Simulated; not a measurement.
**AlGeH$_{5}$ClO$_{2}$F: geometry relaxation (part 2 of 2)**

Continued. System: AlGeH$_{5}$ClO$_{2}$F. Method: RKS B3LYP/def2-SVP. The input holds or restrains some coordinates. It belongs to a series of runs on one base structure; here: pulled along the bonds that form and break, towards end A.

Geometry of the input (Å):
```
Ge 0.0000  0.0000  0.0000
F  0.0000  0.0000  2.0300
Cl 2.0935  0.0000  -0.7393
H  -0.7300  1.2648  -0.5162
O  -0.8337  -1.4443  -0.5894
H  -1.2883  -1.9100  0.1830
O  1.0804  -1.6406  0.6527
Al 0.4764  -3.3147  0.6824
H  1.0732  -4.3766  -0.2922
H  -0.6497  -3.7201  1.6830
H  0.6544  -0.9938  1.7453
```

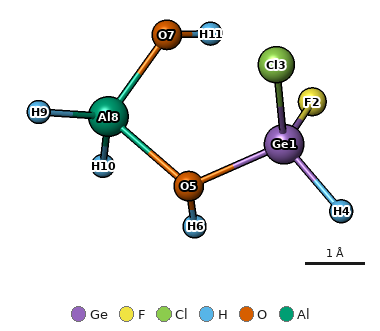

The geometry at step 8 of the log (ball-and-stick view, seen at a tilt; atoms are numbered from 1 in the order of the input).

## Trajectory as extended XYZ, continued
```
11
Properties=species:S:1:pos:R:3:forces:R:3 step=2 energy=-82515.53154
Ge   -0.0559    0.0907    0.0152    2.9178  -2.5329   0.8069
F    -0.0707    0.1061    1.9622   -0.2904   0.2778  -2.2656
Cl    2.0814    0.0280   -0.7490   -1.1436   1.6799  -0.4822
H    -0.7391    1.2793   -0.5144   -0.6812   1.0675  -0.0714
O    -0.8544   -1.4298   -0.5845   -1.4661  -0.0044   0.6865
H    -1.2908   -1.9015    0.1742   -0.0676   0.8174  -0.8334
O     1.1676   -1.7515    0.7869   -1.4454   1.3067   5.1829
Al    0.4735   -3.3326    0.6775    0.4835   0.0933  -0.3074
H     1.0762   -4.3800   -0.2946    0.1668  -0.1944  -0.2644
H    -0.6546   -3.7198    1.6860   -0.4546   0.0455   0.1605
H     0.7429   -1.1241    1.6798    1.9809  -2.5565  -2.6125
11
Properties=species:S:1:pos:R:3:forces:R:3 step=3 energy=-82516.36872
Ge   -0.1086    0.1785    0.0344    3.2184  -3.9622   0.8039
F    -0.1473    0.2191    1.8768   -0.1554   0.0855  -1.9404
Cl    2.0572    0.0423   -0.7469   -1.6595   1.3175   0.0214
H    -0.7550    1.3049   -0.5223   -1.3289   2.1366  -0.7867
O    -0.8543   -1.4188   -0.5706   -0.4683   0.7884   0.8180
H    -1.2942   -1.8929    0.1696   -0.2897   0.6262  -0.3841
O     1.2348   -1.8439    0.8977   -0.2287   0.9021   2.6961
Al    0.4753   -3.3428    0.6760    0.1168  -0.6136  -0.2745
H     1.0776   -4.3822   -0.2996    0.1467  -0.2061  -0.3304
H    -0.6607   -3.7192    1.6863   -0.4677   0.0452   0.0704
H     0.8516   -1.2802    1.6379    1.1164  -1.1196  -0.6936
11
Properties=species:S:1:pos:R:3:forces:R:3 step=4 energy=-82516.91604
Ge   -0.1276    0.2217    0.0314    2.3775  -3.0767  -1.1463
F    -0.2063    0.3024    1.7681   -0.0107  -0.0951   0.0243
Cl    2.0071    0.0786   -0.7424   -1.5666   0.9348   0.2535
H    -0.7933    1.3640   -0.5485   -0.9264   1.3963  -0.6055
O    -0.8564   -1.3957   -0.5495    0.0937   0.8369   0.7248
H    -1.3105   -1.8716    0.1706   -0.4225   0.4838  -0.0776
O     1.3417   -1.9638    1.0080    0.4325   0.2875   0.8738
Al    0.4737   -3.3707    0.6673    0.0193  -0.6219  -0.1260
H     1.0812   -4.3929   -0.3161    0.0982  -0.2668  -0.4056
H    -0.6764   -3.7188    1.6836   -0.4615   0.0547  -0.0695
H     0.9430   -1.3885    1.6670    0.3665   0.0665   0.5541
11
Properties=species:S:1:pos:R:3:forces:R:3 step=5 energy=-82517.55956
Ge   -0.0994    0.1872   -0.0381    0.5437  -0.8822  -1.6020
F    -0.1962    0.2907    1.6676    0.0362  -0.0849   1.0245
Cl    1.9465    0.1895   -0.7654   -0.5724   0.2946   0.0417
H    -0.8334    1.3910   -0.5925   -0.2126   0.1193  -0.1119
O    -0.8697   -1.3982   -0.5214    0.2138   0.0762   0.6149
H    -1.4078   -1.7929    0.1946   -0.1393   0.4523  -0.2256
O     1.4479   -2.0453    1.1535   -0.1644   0.1900   0.4912
Al    0.5002   -3.3960    0.6726    0.0487   0.0609   0.1188
H     1.0848   -4.4061   -0.3628    0.0390  -0.0640  -0.2135
H    -0.7298   -3.7082    1.6348   -0.2172   0.0538  -0.2210
H     1.0331   -1.4470    1.7964    0.4243  -0.2159   0.0829
11
Properties=species:S:1:pos:R:3:forces:R:3 step=6 energy=-82517.81755
Ge   -0.0726    0.1145   -0.0706    0.1648  -0.1829  -1.1115
F    -0.1247    0.2412    1.6363   -0.0111   0.0689   1.0121
Cl    1.9226    0.2342   -0.8290   -0.1362   0.0384  -0.0947
H    -0.8721    1.2941   -0.6228   -0.1407  -0.0702  -0.0177
O    -0.8243   -1.4903   -0.4511   -1.0145  -0.5437   1.4820
H    -1.5759   -1.6952    0.2054    1.3118   0.4595  -1.3155
O     1.5046   -2.0526    1.2613   -0.2055   0.1791   0.4261
Al    0.5120   -3.3326    0.6586   -0.3919   0.3029  -0.0033
H     1.1018   -4.3294   -0.4040    0.0479   0.0527  -0.0876
H    -0.8105   -3.6390    1.5089   -0.0007  -0.0259  -0.1212
H     1.1153   -1.4801    1.9462    0.3761  -0.2788  -0.1689
11
Properties=species:S:1:pos:R:3:forces:R:3 step=7 energy=-82518.01364
Ge   -0.0468    0.0498   -0.0569    0.4173   0.2750  -1.0377
F    -0.0737    0.2239    1.6450   -0.0624   0.1625   0.9174
Cl    1.9138    0.2407   -0.8748   -0.1251   0.0004  -0.0577
H    -0.9363    1.1629   -0.6357   -0.0768  -0.2526   0.0630
O    -0.7059   -1.6142   -0.3636   -1.6944  -0.3581   1.3178
H    -1.5770   -1.7252    0.1748    1.7968   0.0881  -1.2800
O     1.5439   -2.0662    1.3451   -0.5141   0.1465   0.1794
Al    0.4297   -3.1982    0.6012   -0.0814   0.3645   0.1890
H     1.0429   -4.1977   -0.4526    0.0112   0.0773  -0.0911
H    -0.8969   -3.5408    1.4300   -0.0415  -0.0992   0.0088
H     1.1826   -1.4702    2.0269    0.3705  -0.4043  -0.2089
11
Properties=species:S:1:pos:R:3:forces:R:3 step=8 energy=-82518.09672
Ge    0.0095    0.0446   -0.0449    0.1995   0.1160  -1.0230
F     0.0215    0.2344    1.6553   -0.0511   0.2803   0.8115
Cl    1.9246    0.3076   -0.9424   -0.1951  -0.0054   0.0428
H    -1.0359    1.0287   -0.6227    0.1768  -0.2516   0.1459
O    -0.5955   -1.6621   -0.3138   -2.0683   0.2532   0.5974
H    -1.5358   -1.7459    0.0725    1.6261   0.0488  -0.8727
O     1.5135   -2.0956    1.3743   -0.1385   0.8738   0.7631
Al    0.3547   -3.1310    0.6138    0.0374  -0.6351  -0.0010
H     0.9849   -4.0825   -0.4794   -0.0304  -0.0321  -0.0456
H    -0.9539   -3.5410    1.4508   -0.0394  -0.0495  -0.0021
H     1.1886   -1.4924    2.0758    0.4830  -0.5983  -0.4164
11
Properties=species:S:1:pos:R:3:forces:R:3 step=9 energy=-82518.18806
Ge    0.0176    0.0575   -0.0447    0.0342  -0.2635  -0.9040
F     0.0813    0.2378    1.6507   -0.0705   0.3687   0.9480
Cl    1.9063    0.3214   -0.9790   -0.0928   0.0067  -0.0195
H    -1.0607    1.0095   -0.5760    0.0774  -0.0203   0.0332
O    -0.6133   -1.6393   -0.3318   -0.7192  -0.0339   0.2990
H    -1.5625   -1.7264   -0.0646    0.7002   0.0726  -0.3356
O     1.5186   -2.0663    1.3961   -0.5477   0.3453   0.4559
Al    0.3566   -3.1519    0.6427    0.1652   0.0962   0.1178
H     0.9704   -4.0910   -0.4719    0.0077   0.0034  -0.0127
H    -0.9476   -3.5810    1.4778    0.0321  -0.0060  -0.0203
H     1.2096   -1.5056    2.1400    0.4134  -0.5693  -0.5618
11
Properties=species:S:1:pos:R:3:forces:R:3 step=10 energy=-82518.20930
Ge    0.0264    0.0435   -0.0103   -0.2867  -0.1647  -0.8496
F     0.1641    0.2696    1.6770    0.0564   0.2826   0.8728
Cl    1.8385    0.3390   -1.0629    0.1131  -0.0189  -0.0040
H    -1.0820    0.9811   -0.4857   -0.0092   0.0562  -0.0136
O    -0.6070   -1.6423   -0.3012    0.1360  -0.0501   0.0345
H    -1.5739   -1.7383   -0.2640    0.0474   0.0673  -0.0261
O     1.4930   -2.0958    1.4309   -0.0627   0.9267   0.7607
Al    0.3398   -3.1530    0.6929   -0.2098  -0.3268  -0.3435
H     0.9991   -4.0861   -0.4160   -0.0590   0.0485   0.0728
H    -1.0169   -3.5880    1.4213    0.0396  -0.0628   0.1326
H     1.2951   -1.4648    2.1571    0.2348  -0.7580  -0.6367
11
Properties=species:S:1:pos:R:3:forces:R:3 step=11 energy=-82518.18691 accepted=F
Ge    0.0050    0.0591   -0.0205    0.4982  -0.0239  -0.6866
F     0.1607    0.2819    1.6678   -0.1472   0.3270   0.7492
Cl    1.8584    0.3262   -1.0251   -0.0642   0.0237  -0.0141
H    -1.0685    1.0283   -0.5241   -0.0463  -0.1197   0.0328
O    -0.5798   -1.6449   -0.3101   -0.3683   0.0927  -0.0032
H    -1.5463   -1.7134   -0.2840   -0.1905  -0.0529  -0.1228
O     1.4786   -2.0770    1.4191   -0.5692   0.3990   0.3197
Al    0.2955   -3.1484    0.6526    0.7897  -0.1149   0.5314
H     0.9505   -4.0733   -0.4587   -0.0902   0.0446  -0.0408
H    -0.9132   -3.6892    1.5591   -0.1021   0.1298  -0.1526
H     1.2354   -1.4846    2.1631    0.2902  -0.7055  -0.6130
11
Properties=species:S:1:pos:R:3:forces:R:3 step=12 energy=-82518.23197
Ge    0.0176    0.0592   -0.0110    0.0286  -0.2708  -0.7816
F     0.1748    0.2999    1.6738   -0.0103   0.2764   0.8164
Cl    1.8495    0.3328   -1.0464    0.0023   0.0133  -0.0012
H    -1.0848    1.0024   -0.4917   -0.0186   0.0020  -0.0181
O    -0.5934   -1.6391   -0.2928   -0.1539  -0.0191   0.0423
H    -1.5635   -1.7220   -0.2971    0.0999   0.0333  -0.0495
O     1.4802   -2.0854    1.4211   -0.2230   0.6390   0.5636
Al    0.3351   -3.1769    0.6839    0.0122   0.0369  -0.0002
H     0.9767   -4.0940   -0.4388   -0.0246   0.0103   0.0098
H    -0.9711   -3.6431    1.4876    0.0275  -0.0078   0.0028
H     1.2551   -1.4693    2.1507    0.2598  -0.7134  -0.5843
11
Properties=species:S:1:pos:R:3:forces:R:3 step=13 energy=-82518.23462
Ge    0.0191    0.0576   -0.0112    0.0465  -0.2196  -0.7638
F     0.1839    0.2995    1.6730   -0.0294   0.2857   0.7947
Cl    1.8497    0.3379   -1.0491   -0.0114   0.0011   0.0032
H    -1.0857    0.9985   -0.4942   -0.0057  -0.0052  -0.0038
O    -0.5980   -1.6381   -0.2907   -0.0657  -0.0282   0.0566
H    -1.5665   -1.7118   -0.3271    0.0281   0.0110  -0.0433
O     1.4796   -2.0848    1.4268   -0.2596   0.6348   0.5199
Al    0.3319   -3.1731    0.6847    0.0306   0.0103   0.0692
H     0.9642   -4.0859   -0.4441   -0.0069   0.0059  -0.0180
H    -0.9522   -3.6597    1.5102    0.0045   0.0142  -0.0158
H     1.2500   -1.4753    2.1609    0.2691  -0.7100  -0.5989
```

A run of the B3LYP/def2-SVP relaxation behind this (11 atoms in its input) took 46 s (wall time) on 4 threads of Arm Neoverse V2, with a peak memory of 0.39 GiB. The command was `dft run input.yaml --threads 4 --pin off --max-ram 5120MiB --backend cpu --events-out ev --progress --plain --runs-dir out`. The host was shared, and the program was a development build.
